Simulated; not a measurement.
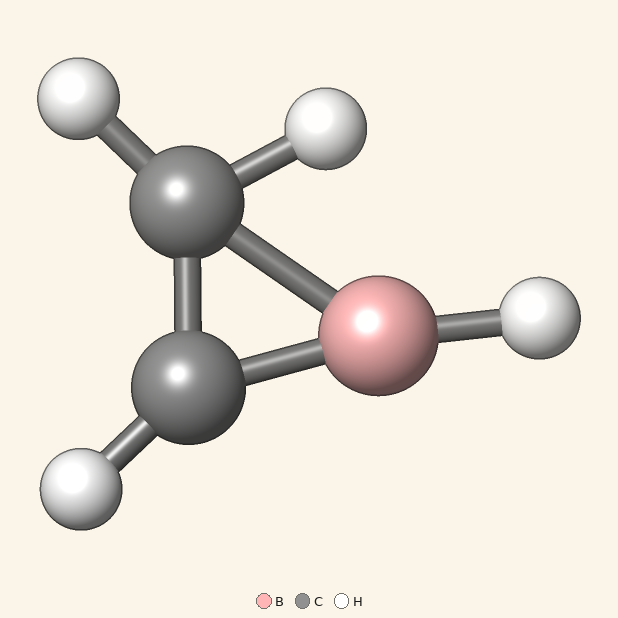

The species has charge +1 and is a spin singlet. Computed geometry: PBE0-D4/def2-TZVP optimisation. No frequency run is at hand to confirm it as a minimum. Level of theory: RKS PBE0-D4/def2-TZVPP.

Question: Give the HOMO energy (Kohn–Sham orbital) at this level.

Answer: −16.87 eV.

Question: Give the dispersion correction at this level.

Answer: −5.2 kJ/mol.

Question: What is the HOMO–LUMO gap?

Answer: 8.83 eV.

Time and hardware: the PBE0-D4/def2-TZVPP run behind this (7 atoms in its input) took 1.5 s (wall time) on 2 threads of Arm Neoverse V1. The host was shared with other jobs. The program was a development build.
